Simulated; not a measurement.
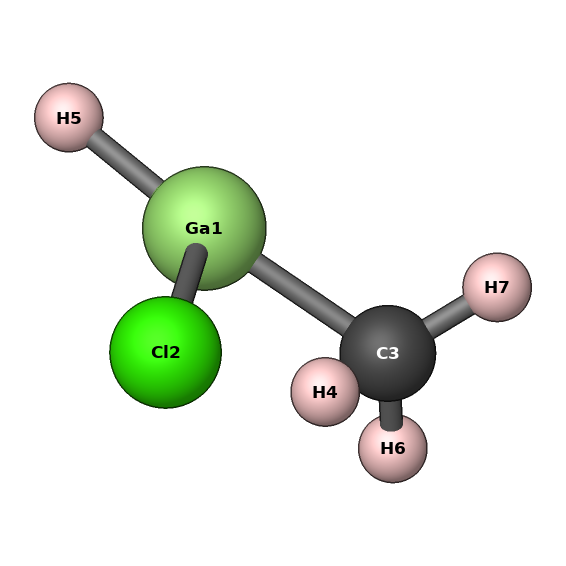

The questions are on Mulliken charges. Geometry: start. Properties computed with RKS PBE0-D4/def2-SVP.

Which atom carries the highest charge (most positive or least negative)?

Ga1 (0.45 e).

And the lowest?

Cl2 (−0.41 e).

List the Mulliken charges.

```csv
atom,value (e)
Ga1,0.45
Cl2,−0.41
C3,−0.40
H4,0.19
H5,−0.03
H6,0.09
H7,0.09
```

Mulliken values depend strongly on the basis set and can even reverse the polarity of a bond.

The PBE0-D4/def2-SVP run behind this (7 atoms in its input) took 41 s on 2 threads (processor not recorded). The program was a development build.
